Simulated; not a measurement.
Single-point calculation, with input and output: PH$_{3}$O$_{2}$

PH$_{3}$O$_{2}$, SMILES OPO, set up with RKS PBE0-DH/aug-cc-pVDZ.

The geometry comes from this level: PBE0-D4/def2-TZVP.

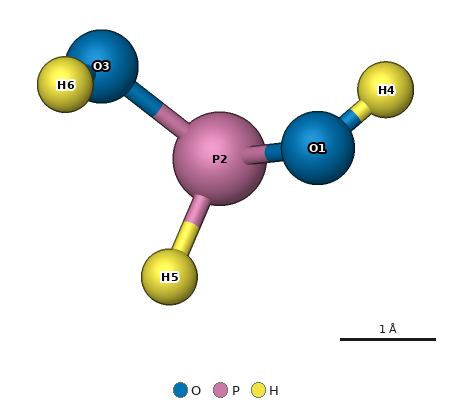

Fig. 1: The structure as given in the input (ball-and-stick view, seen at a tilt; atoms are numbered from 1 in the order of the input). Bond lengths as drawn: H–O 0.96 Å, H–P 1.43 Å and O–P 1.63 to 1.65 Å.

## Outcome

```json
{"quantity": "outcome", "value": "refused by the program"}
{"quantity": "hardware", "value": "2 threads of AMD EPYC, 23 GiB of memory available, shared host"}
```

## What went wrong

The input was spoiled on purpose: key. The program refused the input: “YAML parse error: error: line 14 column 1: unknown field `charge`, expected one of crystal, accuracy, basis, kpoints, hamiltonian, magnetization, projection, total_charge, correlation, batch, efield, external_charges, scf, relax, neb, saddle, md, ramp, phonons, dielectric, real_time, elastic, magnetic_configurations, …”

## Input file
```yaml
crystal:
  periodic: [false, false, false]
  atoms:
    - {symbol: O, position_ang: [-0.973816, -0.501272, -0.624058]}
    - {symbol: P, position_ang: [0.322494, 0.508484, -0.512754]}
    - {symbol: O, position_ang: [1.222998, -0.134293, 0.686309]}
    - {symbol: H, position_ang: [-0.859354, -1.118614, -1.351548]}
    - {symbol: H, position_ang: [-0.409664, 1.467664, 0.250452]}
    - {symbol: H, position_ang: [0.739342, -0.286070, 1.505400]}
basis:
  gaussian: {orbitals: aug-cc-pVDZ}
hamiltonian: {xc: {name: PBE0-DH}}
accuracy: high
charge: 1
output: {forces: true}
```

Command:
```bash
dft run in.yaml --threads 2 --pin off --events-out ev --progress --plain --max-ram 4352MiB
```

## What the program printed
```
Error: YAML parse error: error: line 14 column 1: unknown field `charge`, expected one of crystal, accuracy, basis, kpoints, hamiltonian, magnetization, projection, total_charge, correlation, batch, efield, external_charges, scf, relax, neb, saddle, md, ramp, phonons, dielectric, real_time, elastic, magnetic_configurations, gw, evaluate, workflow, output, checkpoint, execution
  --> <input>:14:1
   |
12 | hamiltonian: {xc: {name: PBE0-DH}}
13 | accuracy: high
14 | charge: 1
   | ^ unknown field `charge`, expected one of crystal, accuracy, basis, kpoints, hamiltonian, magnetization, projection, total_charge, correlation, batch, efield, external_charges, scf, relax, neb, saddle, md, ramp, phonons, dielectric, real_time, elastic, magnetic_configurations, gw, evaluate, workflow, output, checkpoint, execution
15 | output: {forces: true}
   |
```

Time and hardware: the run behind this (6 atoms in its input) lasted 0.05 s of wall time on 2 threads of AMD EPYC 7B13. The machine was shared, so the time is rough. The program was a development build.
